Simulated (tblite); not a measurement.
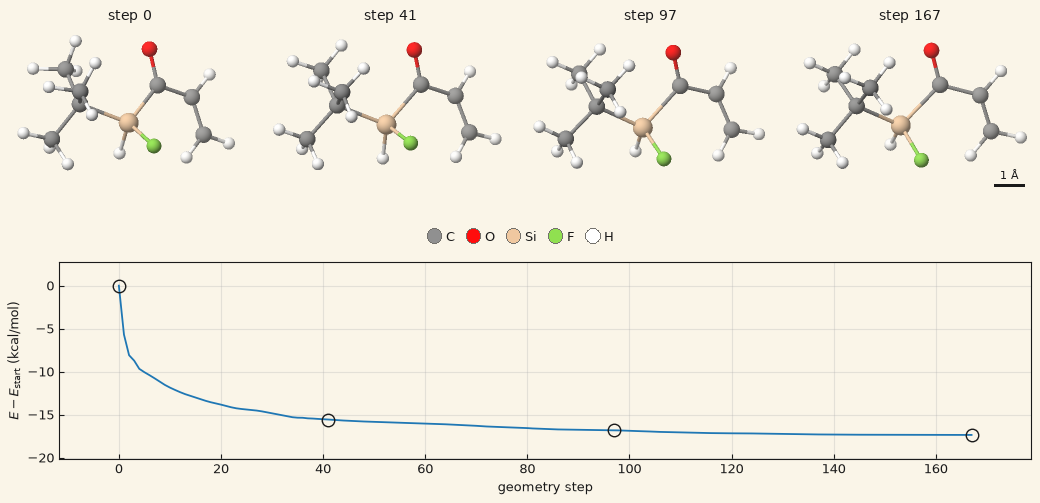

Frames of a relaxation of C7H13FOSi, marked on the history of the run. Style: ball-and-stick. Shown at a tilt.

Theory: GFN2-xTB geometry optimisation, gas phase in tblite. 

> Describe the path.

After 167 geometry steps the energy has fallen by 17.4 kcal/mol. The atom that moves furthest after the best rigid fit is an H atom (1.21 Å). Largest moves by element: H 1.21 Å, F 1.06 Å, Si 0.58 Å, C 0.57 Å, O 0.32 Å. Some distances before and after: C–Si 1.829 → 1.931 Å, F–Si 1.678 → 1.627 Å, C–Si 1.864 → 1.910 Å, C–O 1.258 → 1.218 Å. Among the angles between lasting bonds that change: C–Si–H 105.6° → 114.3°, C–Si–H 105.3° → 112.1°, C–Si–F 113.2° → 106.6°. Among other motions, groups turn about C–Si by about 30°, C–C by about 30°, C–Si by about 20°. From step 0 to 41: an H atom moves most (0.69 Å), energy −15.6 kcal/mol. From step 41 to 97: the F atom moves most (0.74 Å), energy −1.25 kcal/mol. From step 97 to 167: an H atom moves most (0.77 Å), energy −0.54 kcal/mol.

```json
{"step": "0", "E − E(0), kcal/mol": "0.00"}
{"step": "1", "E − E(0), kcal/mol": "-5.69"}
{"step": "2", "E − E(0), kcal/mol": "-8.09"}
{"step": "3", "E − E(0), kcal/mol": "-8.72"}
{"step": "4", "E − E(0), kcal/mol": "-9.67"}
{"step": "5", "E − E(0), kcal/mol": "-10.06"}
{"step": "6", "E − E(0), kcal/mol": "-10.41"}
{"step": "7", "E − E(0), kcal/mol": "-10.77"}
{"step": "8", "E − E(0), kcal/mol": "-11.16"}
{"step": "9", "E − E(0), kcal/mol": "-11.54"}
{"step": "10", "E − E(0), kcal/mol": "-11.85"}
{"step": "18", "E − E(0), kcal/mol": "-13.56"}
{"step": "27", "E − E(0), kcal/mol": "-14.52"}
{"step": "35", "E − E(0), kcal/mol": "-15.35"}
{"step": "43", "E − E(0), kcal/mol": "-15.65"}
{"step": "51", "E − E(0), kcal/mol": "-15.85"}
{"step": "60", "E − E(0), kcal/mol": "-16.03"}
{"step": "68", "E − E(0), kcal/mol": "-16.22"}
{"step": "76", "E − E(0), kcal/mol": "-16.47"}
{"step": "84", "E − E(0), kcal/mol": "-16.67"}
{"step": "93", "E − E(0), kcal/mol": "-16.78"}
{"step": "101", "E − E(0), kcal/mol": "-16.90"}
{"step": "109", "E − E(0), kcal/mol": "-17.05"}
{"step": "117", "E − E(0), kcal/mol": "-17.15"}
{"step": "126", "E − E(0), kcal/mol": "-17.21"}
{"step": "134", "E − E(0), kcal/mol": "-17.28"}
{"step": "142", "E − E(0), kcal/mol": "-17.32"}
{"step": "150", "E − E(0), kcal/mol": "-17.34"}
{"step": "159", "E − E(0), kcal/mol": "-17.35"}
{"step": "167", "E − E(0), kcal/mol": "-17.36"}
```

Cost: the GFN2-xTB geometry optimisation behind this (23 atoms in its input) took 1.5 s on one thread of Arm Neoverse V2, with a peak memory of 0.18 GiB. The host was shared with other jobs.
